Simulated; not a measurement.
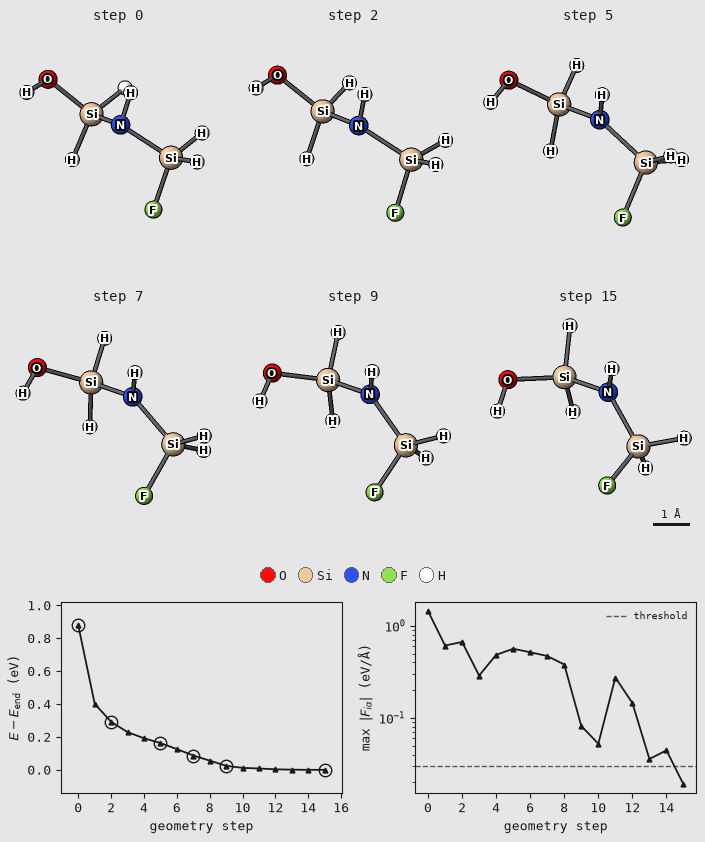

Frames of a relaxation of Si2NH6OF (coarse preliminary run), marked on the history of the run. The picture is a ball-and-stick view, seen from a free direction.

The start comes from a force field.

Level of theory: RKS PBE-D4/def2-SVP.

Input file:
```yaml
crystal:
  periodic: [false, false, false]
  atoms:
    - {symbol: O, position_ang: [-0.166800, 1.997100, -1.460800]}
    - {symbol: Si, position_ang: [-0.736800, 0.665500, -0.687800]}
    - {symbol: N, position_ang: [0.677700, 0.201500, 0.175700]}
    - {symbol: Si, position_ang: [0.394000, -1.263400, 0.993000]}
    - {symbol: F, position_ang: [-0.712500, -0.949300, 2.121300]}
    - {symbol: H, position_ang: [0.182000, 2.710400, -0.901800]}
    - {symbol: H, position_ang: [-1.784600, 1.031100, 0.267200]}
    - {symbol: H, position_ang: [-1.047900, -0.412700, -1.644600]}
    - {symbol: H, position_ang: [1.391500, 0.035700, -0.508200]}
    - {symbol: H, position_ang: [-0.055000, -2.301800, 0.032700]}
    - {symbol: H, position_ang: [1.683800, -1.687100, 1.621400]}
basis:
  gaussian: {orbitals: def2-SVP}
hamiltonian: {xc: pbe, dispersion: d4}
relax: {f_tol: 0.03, max_steps: 200}
```

Command:
```bash
dft run in.yaml --threads 4 --pin off --events-out ev --progress --plain --max-ram 10444MiB
```

> What happens along the run?

After 15 geometry steps the energy has fallen by 0.878 eV. Largest force component: 1.4 eV/Å at the start, 0.019 eV/Å at the end. The largest move after the best rigid fit is that of H10, 1.70 Å. Largest moves by element: H 1.70 Å, F 1.58 Å, N 0.71 Å, O 0.61 Å, Si 0.51 Å. Near-neighbour distances that change, for instance: Si2–Si4 2.797 → 3.139 Å, Si2–H7 1.464 → 1.504 Å, O1–Si2 1.642 → 1.679 Å, Si2–N3 1.721 → 1.758 Å. Among the angles between lasting bonds that change: Si2–N3–Si4 109.6° → 128.0°, O1–Si2–N3 99.8° → 114.2°, Si2–N3–H9 106.7° → 115.6°. From step 0 to 2: H8 moves most (0.36 Å), energy −0.586 eV. From step 2 to 5: H atoms move most (0.54 Å), energy −0.129 eV. From step 5 to 7: F5 moves most (0.38 Å), energy −0.076 eV. From step 7 to 9: H10 moves most (0.39 Å), energy −0.063 eV. From step 9 to 15: H10 moves most (0.48 Å), energy −0.025 eV.

```json
{"step": "0", "E − E(0), eV": "0.0000", "largest force component, eV/Å": "1.4466"}
{"step": "1", "E − E(0), eV": "-0.4768", "largest force component, eV/Å": "0.6108"}
{"step": "2", "E − E(0), eV": "-0.5864", "largest force component, eV/Å": "0.6680"}
{"step": "3", "E − E(0), eV": "-0.6488", "largest force component, eV/Å": "0.2886"}
{"step": "4", "E − E(0), eV": "-0.6862", "largest force component, eV/Å": "0.4835"}
{"step": "5", "E − E(0), eV": "-0.7150", "largest force component, eV/Å": "0.5637"}
{"step": "6", "E − E(0), eV": "-0.7522", "largest force component, eV/Å": "0.5164"}
{"step": "7", "E − E(0), eV": "-0.7910", "largest force component, eV/Å": "0.4701"}
{"step": "8", "E − E(0), eV": "-0.8221", "largest force component, eV/Å": "0.3803"}
{"step": "9", "E − E(0), eV": "-0.8537", "largest force component, eV/Å": "0.0818"}
{"step": "10", "E − E(0), eV": "-0.8662", "largest force component, eV/Å": "0.0525"}
{"step": "11", "E − E(0), eV": "-0.8700", "largest force component, eV/Å": "0.2744"}
{"step": "12", "E − E(0), eV": "-0.8750", "largest force component, eV/Å": "0.1454"}
{"step": "13", "E − E(0), eV": "-0.8771", "largest force component, eV/Å": "0.0359"}
{"step": "14", "E − E(0), eV": "-0.8781", "largest force component, eV/Å": "0.0446"}
{"step": "15", "E − E(0), eV": "-0.8783", "largest force component, eV/Å": "0.0191"}
```

The run behind this (11 atoms in its input) took 20 s on 4 threads of Arm Neoverse V1. The host was shared with other jobs. The program was a development build.
